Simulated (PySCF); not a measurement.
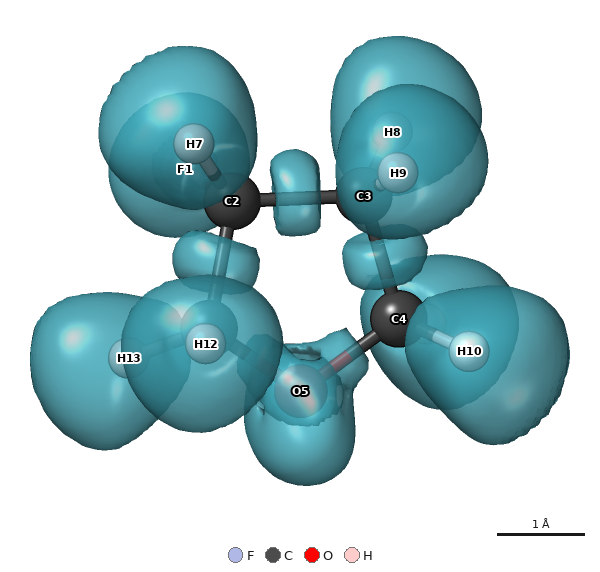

The picture shows: C4H7FO. Isosurface of the electron localisation function at 0.75 (cyan), seen at a tilt. Core shells and regions of very low density are left out.

Geometry: GFN2-xTB; a saddle point, not a minimum.

All numbers below come from PBE0/pcSseg-1, SCF density, in a chloroform solvent model, non-relativistic in PySCF.

```xyz
13

F     1.0739    0.9456    1.4896
C     0.8164    0.6784    0.1612
C    -0.6727    0.8345   -0.1359
C    -1.2289   -0.5858    0.0491
O    -0.1289   -1.4820    0.1102
C     1.0737   -0.7954   -0.1464
H     1.4580    1.3568   -0.4086
H    -1.1309    1.5475    0.5457
H    -0.8075    1.1813   -1.1593
H    -1.8840   -0.8741   -0.7810
H    -1.7873   -0.6840    0.9856
H     1.3651   -0.9056   -1.2013
H     1.8531   -1.2174    0.4912
```

Describe the localisation domains.

At this value the surface marks out three regions between bonded C–C atoms (shared pairs), seven regions around hydrogen nuclei, one region on F in which the atom's valence shell and bonds are merged and one region on O in which the atom's valence shell and bonds are merged. Along the contacts the grid gives the following. C–F (1.38 Å): the ELF peaks at about 0.85 between the atoms (a shared but strongly polarised pair). C–O (1.41 Å): the ELF peaks at about 0.90 between the atoms; a polar covalent bond.

Time and hardware: the PBE0/pcSseg-1 NMR shielding run behind this (13 atoms in its input) took 12 s of wall time on one thread of AMD EPYC 7R13, with a peak memory of 0.78 GiB. The host was shared with other jobs.
